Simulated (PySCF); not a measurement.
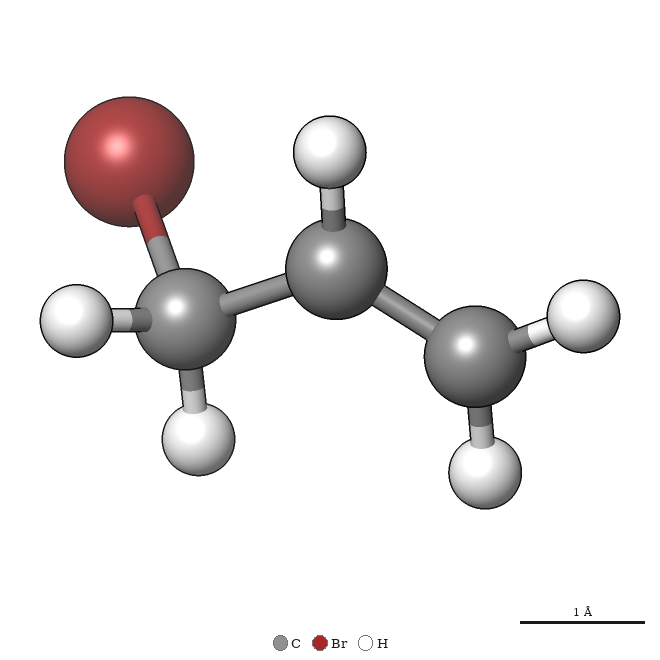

Ball-and-stick drawing of a structure.

The geometry was computed by an optimisation with PBE0-D3(BJ)/def2-SVP. No frequency run is at hand to confirm it as a minimum.

Question: Count the atoms of each element.

Answer: C3H5Br, 9 atoms: 3 carbon, 5 hydrogen and 1 bromine.

Question: Describe its rings.

Answer: It has no ring.

Question: Give the symmetry (Schoenflies symbol).

Answer: C1.

Question: Name some functional groups or characteristic bonds that it holds.

Answer: Among them: alkene, C–Br bond.

Question: How many bonds of each kind are drawn?

Answer: 5 C–H, 2 C–C, 1 C–Br.

More results for the same structure follow; atom numbers are the same in all pictures, views and colours differ.

## Shape

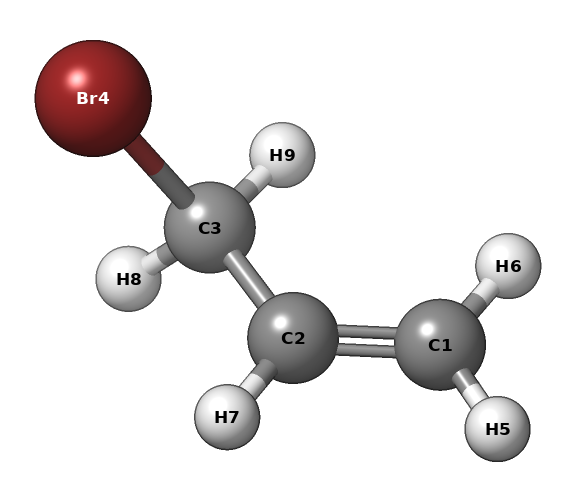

No frequency run is at hand to confirm it as a minimum.

Estimate the angles C2–C1–H5, C2–C1–H6, C1–C2–C3, C1–C2–H7, C3–C2–H7, C2–C3–Br4, C2–C3–H8, C2–C3–H9, Br4–C3–H8, Br4–C3–H9.

| angle | degrees |
| --- | --- |
| C2–C1–H5 | 121.5 |
| C2–C1–H6 | 121.4 |
| C1–C2–C3 | 123.7 |
| C1–C2–H7 | 120.1 |
| C3–C2–H7 | 116.2 |
| C2–C3–Br4 | 111.2 |
| C2–C3–H8 | 112.3 |
| C2–C3–H9 | 112.4 |
| Br4–C3–H8 | 104.6 |
| Br4–C3–H9 | 106.3 |

## Excitation

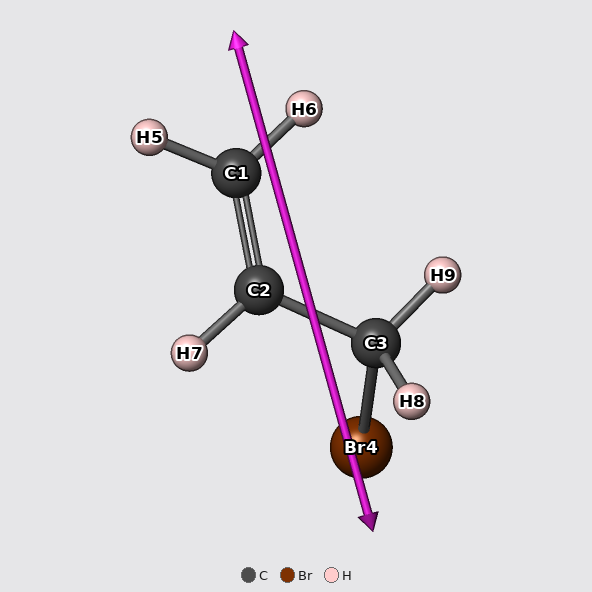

The double arrow shows the direction of the transition dipole to excited singlet state 5 (its length means nothing). No frequency run is at hand to confirm it as a minimum. Properties computed with TDDFT PBE0/def2-SVPD, vertical, IEF-PCM dimethylsulfoxide (non-equilibrium linear response), core orbitals frozen in the response (PySCF 2.14.0).

Question: How is the transition polarised?

Answer: Nearly parallel to the C1–C2 bond.

Question: Give its energy, strength and character.

Answer: 7.33 eV (169 nm), oscillator strength 0.017, mainly HOMO−1 → LUMO+1 (weight 0.94); transition dipole 0.78 D.

## Charges

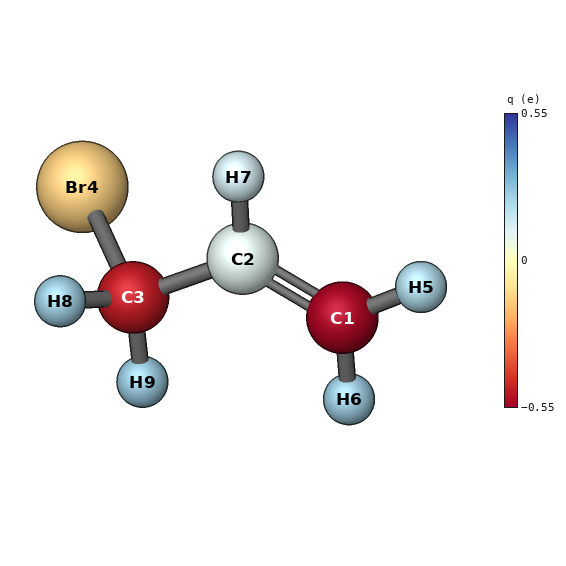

Atoms are coloured by their ESP-fitted charges. No frequency run is at hand to confirm it as a minimum. Properties computed with PBE0/pcSseg-1 in chloroform (IEF-PCM) (PySCF 2.14.0).

List the ESP-fitted charges.

| atom | value (e) |
| --- | --- |
| C1 | −0.53 |
| C2 | 0.09 |
| C3 | −0.48 |
| Br4 | −0.14 |
| H5 | 0.20 |
| H6 | 0.24 |
| H7 | 0.12 |
| H8 | 0.24 |
| H9 | 0.25 |

## NMR shielding

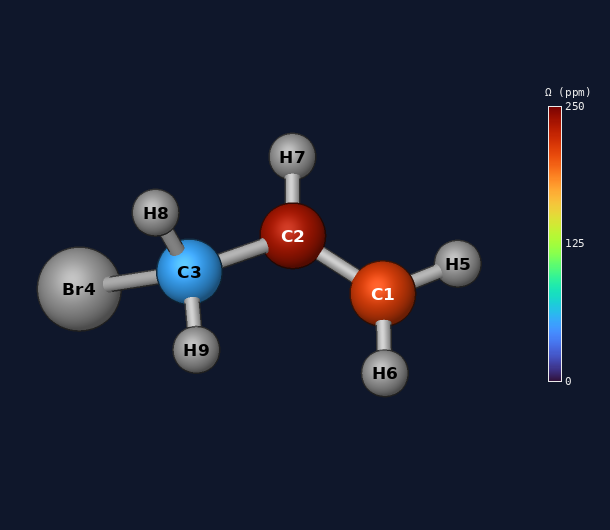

The C atoms are coloured by the span of their shielding tensor. No frequency run is at hand to confirm it as a minimum. Properties computed with GIAO WP04/pcSseg-1 NMR shielding, non-relativistic, IEF-PCM chloroform (PySCF 2.14.0). Principal shieldings σ11 ≤ σ22 ≤ σ33, span Ω = σ33 − σ11, skew κ = 3(σiso − σ22)/Ω.

Question: Which C atom has the most anisotropic shielding?

Answer: C2, with a span of 234 ppm.

Give the shielding tensors of the C atoms.

| atom | σ11 | σ22 | σ33 | σiso | Ω | κ |
| --- | --- | --- | --- | --- | --- | --- |
| C1 | −66.4 | 59.5 | 145.4 | 46.2 | 211.7 | −0.19 |
| C2 | −92.7 | 39.8 | 141.0 | 29.4 | 233.8 | −0.13 |
| C3 | 92.8 | 129.5 | 147.3 | 123.2 | 54.5 | −0.35 |

Shieldings and span in ppm.

Wall-clock times with 9 atoms in the input: WP04/pcSseg-1 NMR shielding, 9.7 s; PBE0/pcSseg-1 NMR shielding, 11 s; TDDFT PBE0/def2-SVPD, 12 s; PBE0-D3(BJ)/def2-SVP geometry optimisation, 34 s. They ran on one thread of Intel Xeon Platinum 8259CL. This isn't a like-for-like benchmark. The hosts were shared, so the times are rough.
